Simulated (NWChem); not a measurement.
# Excited-state calculation, with input and output: SnH$_{2}$F$_{2}$ (part 1 of 2)

System: SnH$_{2}$F$_{2}$.
Method: TDA (PBE0)/def2-TZVPP, RKS, core potentials def2-TZVPP (NWChem 7.3.0).

The geometry comes from this level: PBE0-D4/def2-TZVP.

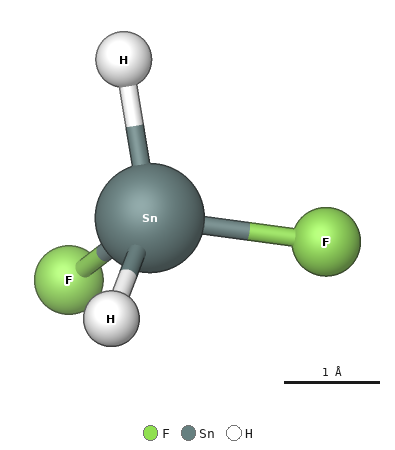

Fig. 1: The structure (ball-and-stick view, seen at a tilt). Sticks mark near contacts. Bond lengths as drawn: F–Sn 1.91 Å and H–Sn 1.69 Å.

**Input file**
```
start f2h2sn
title "F2H2Sn"
memory 2200 mb
charge 0

geometry units angstroms noautosym nocenter noautoz
 load f2h2sn.xyz
end

basis spherical bse
 * library def2-TZVPP
end

ecp bse
 Sn library def2-TZVPP
end

dft
 xc pbe0
 grid fine
 convergence energy 1e-08
 maxiter 100
 mulliken
 noprint "final vectors analysis"
end

tddft
 cis
 nroots 4
 notriplet
end

task tddft energy
```

**File f2h2sn.xyz**
```
5
F2H2Sn
F     -0.343500    -0.356300     1.741400
Sn     0.128900    -0.073200    -0.086200
F     -1.231200     1.110700    -0.712400
H     -0.087400    -1.547100    -0.889100
H      1.583200     0.792100    -0.095000
```

Run on 1 thread of Intel Xeon @ 2.50GHz (Skylake/Cascade Lake), 16 GiB of memory available, shared host.

Launched with:
```bash
nwchem f2h2sn.nw > f2h2sn.out
```

**The program's output**
```
Northwest Computational Chemistry Package (NWChem) 7.3.0
             --------------------------------------------------------

           Job information
           ---------------

    nwchem branch   = 7.3.0
    use scalapack   = T
    input           = f2h2sn.nw
    prefix          = f2h2sn.
    data base       = ./f2h2sn.db
    status          = startup
    nproc           =        1

           Memory information
           ------------------

    heap     =     72089596 doubles =      550.0 Mbytes
    stack    =     72089601 doubles =      550.0 Mbytes
    global   =    144179200 doubles =     1100.0 Mbytes (distinct from heap & stack)
    total    =    288358397 doubles =     2200.0 Mbytes
    verify   = yes
    hardfail = no

           Directory information
           ---------------------

  0 permanent = .
  0 scratch   = .

                                NWChem Input Module
                                -------------------

                                      F2H2Sn
                                      ------

 Scaling coordinates for geometry "geometry" by  1.889725989
 (inverse scale =  0.529177249)

                             Geometry "geometry" -> ""
                             -------------------------

 Output coordinates in angstroms (scale by  1.889725989 to convert to a.u.)

  No.       Tag          Charge          X              Y              Z
 ---- ---------------- ---------- -------------- -------------- --------------
    1 F                    9.0000    -0.34350000    -0.35630000     1.74140000
    2 Sn                  50.0000     0.12890000    -0.07320000    -0.08620000
    3 F                    9.0000    -1.23120000     1.11070000    -0.71240000
    4 H                    1.0000    -0.08740000    -1.54710000    -0.88910000
    5 H                    1.0000     1.58320000     0.79210000    -0.09500000

      Atomic Mass
      -----------

      F                 18.998400
      Sn               117.901800
      H                  1.007825

 Effective nuclear repulsion energy (a.u.)     301.8449579036

            Nuclear Dipole moment (a.u.)
            ----------------------------
        X                 Y               Z
 ---------------- ---------------- ----------------
   -11.7758274978     4.4873433325     7.4963540241

            XYZ format geometry
            -------------------
     5
 geometry
 F                    -0.34350000    -0.35630000     1.74140000
 Sn                    0.12890000    -0.07320000    -0.08620000
 F                    -1.23120000     1.11070000    -0.71240000
 H                    -0.08740000    -1.54710000    -0.88910000
 H                     1.58320000     0.79210000    -0.09500000

 ==============================================================================
                                internuclear distances
 ------------------------------------------------------------------------------
       center one      |      center two      | atomic units |  angstroms
 ------------------------------------------------------------------------------
    2 Sn               |   1 F                |     3.60707  |     1.90878
    3 F                |   2 Sn               |     3.60716  |     1.90883
    4 H                |   2 Sn               |     3.19795  |     1.69228
    5 H                |   2 Sn               |     3.19794  |     1.69228
 ------------------------------------------------------------------------------
                         number of included internuclear distances:          4
 ==============================================================================

 ==============================================================================
                                 internuclear angles
 ------------------------------------------------------------------------------
        center 1       |       center 2       |       center 3       |  degrees
 ------------------------------------------------------------------------------
    1 F                |   2 Sn               |   3 F                |   103.28
    1 F                |   2 Sn               |   4 H                |   107.07
    1 F                |   2 Sn               |   5 H                |   107.07
    3 F                |   2 Sn               |   4 H                |   107.07
    3 F                |   2 Sn               |   5 H                |   107.07
    4 H                |   2 Sn               |   5 H                |   123.55
 ------------------------------------------------------------------------------
                            number of included internuclear angles:          6
 ==============================================================================

 Summary of "ao basis" -> "" (spherical)
 ------------------------------------------------------------------------------
       Tag                 Description            Shells   Functions and Types
 ---------------- ------------------------------  ------  ---------------------
 *                         def2-TZVPP                 on all atoms

                 ECP       "ecp basis" -> "" (cartesian)
                -----
  [basis functions not shown]

                                 NWChem DFT Module
                                 -----------------

                                      F2H2Sn

                      Basis "ao basis" -> "ao basis" (spherical)
                      -----
  [basis functions not shown]

 Summary of "ao basis" -> "ao basis" (spherical)
 ------------------------------------------------------------------------------
       Tag                 Description            Shells   Functions and Types
 ---------------- ------------------------------  ------  ---------------------
 F                         def2-TZVPP               11       31   5s3p2d1f
 Sn                        def2-TZVPP               16       50   6s5p3d2f
 H                         def2-TZVPP                6       14   3s2p1d

 Summary of "ao basis" -> "ao basis" (spherical)
 ------------------------------------------------------------------------------
       Tag                 Description            Shells   Functions and Types
 ---------------- ------------------------------  ------  ---------------------
 F                         def2-TZVPP               11       31   5s3p2d1f
 Sn                        def2-TZVPP               16       50   6s5p3d2f
 H                         def2-TZVPP                6       14   3s2p1d

  Caching 1-el integrals
  itol2e modified to match energy
  convergence criterion.
  tol_rho modified to match energy
  convergence criterion.

            General Information
            -------------------
          SCF calculation type: DFT
          Wavefunction type:  closed shell.
          No. of atoms     :     5
          No. of electrons :    42
           Alpha electrons :    21
            Beta electrons :    21
          Charge           :     0
          Spin multiplicity:     1
          Use of symmetry is: off; symmetry adaption is: off
          Maximum number of iterations: 100
          AO basis - number of functions:   140
                     number of shells:    50
          Convergence on energy requested:  1.00D-08
          Convergence on density requested:  1.00D-05
          Convergence on gradient requested:  5.00D-04

              XC Information
              --------------
                         PBE0 Method XC Functional
                     Hartree-Fock (Exact) Exchange  0.250
          PerdewBurkeErnzerhof Exchange Functional  0.750
            Perdew 1991 LDA Correlation Functional  1.000 local
           PerdewBurkeErnz. Correlation Functional  1.000 non-local

             Grid Information
             ----------------
          Grid used for XC integration:  fine
          Radial quadrature: Mura-Knowles
          Angular quadrature: Lebedev.
          Tag              B.-S. Rad. Rad. Pts. Rad. Cut. Ang. Pts.
          ---              ---------- --------- --------- ---------
          F                   0.50       70           9.0       590
          Sn                  1.45      141           8.0       974
          H                   0.35       60          10.0       590
          Grid pruning is: on
          Number of quadrature shells:   401
          Spatial weights used:  Erf1

          Convergence Information
          -----------------------
          Convergence aids based upon iterative change in
          total energy or number of iterations.
          Levelshifting, if invoked, occurs when the
          HOMO/LUMO gap drops below (HL_TOL):  1.00D-02
          DIIS, if invoked, will attempt to extrapolate
          using up to (NFOCK): 10 stored Fock matrices.

                    Damping( 0%)  Levelshifting(0.5)       DIIS
                  --------------- ------------------- ---------------
          dE  on:    start            ASAP                start
          dE off:    2 iters        100 iters           100 iters

      Screening Tolerance Information
      -------------------------------
          Density screening/tol_rho:  1.00D-11
          AO Gaussian exp screening on grid/accAOfunc:  18
          CD Gaussian exp screening on grid/accCDfunc:  20
          XC Gaussian exp screening on grid/accXCfunc:  20
          Schwarz screening/accCoul:  1.00D-09

      Superposition of Atomic Density Guess
      -------------------------------------

 Sum of atomic energies:        -448.94787884

      Non-variational initial energy
      ------------------------------

 Total energy =    -413.174567
 1-e energy   =    -943.626058
 2-e energy   =     385.841744
 HOMO         =      -0.390354
 LUMO         =      -0.008845

   Time after variat. SCF:      2.3

     ---------------------------------------------
      Total Density - Mulliken Population Analysis
     ---------------------------------------------

    Atom       Charge   Shell Charges
 -----------   ------   -------------------------------------------------------
    1 F    9     9.71   0.77  1.20  0.62  1.02  0.34  2.40  2.38  0.97  0.00  0.00  0.00
    2 Sn  22    20.40   0.28 -0.75  1.50  0.96  0.77  0.44 -0.40  6.35  0.49  0.48  0.10  8.94  1.08  0.09  0.01  0.06
    3 F    9     9.71   0.77  1.20  0.62  1.02  0.34  2.40  2.38  0.97  0.00  0.00  0.00
    4 H    1     1.09   0.20  0.54  0.34  0.00  0.01  0.00
    5 H    1     1.09   0.20  0.54  0.34  0.00  0.01  0.00
   Time prior to 1st pass:      2.3

 Grid_pts file          = ./f2h2sn.gridpts.0
 Record size in doubles =  12289        No. of grid_pts per rec  =   3070
 Max. records in memory =    141        Max. recs in file   = *********
```

The NWChem run behind this (5 atoms in its input) took 9.7 min of wall time on one thread of Intel Xeon Platinum 8259CL (Skylake/Cascade Lake). The machine was shared with other jobs.
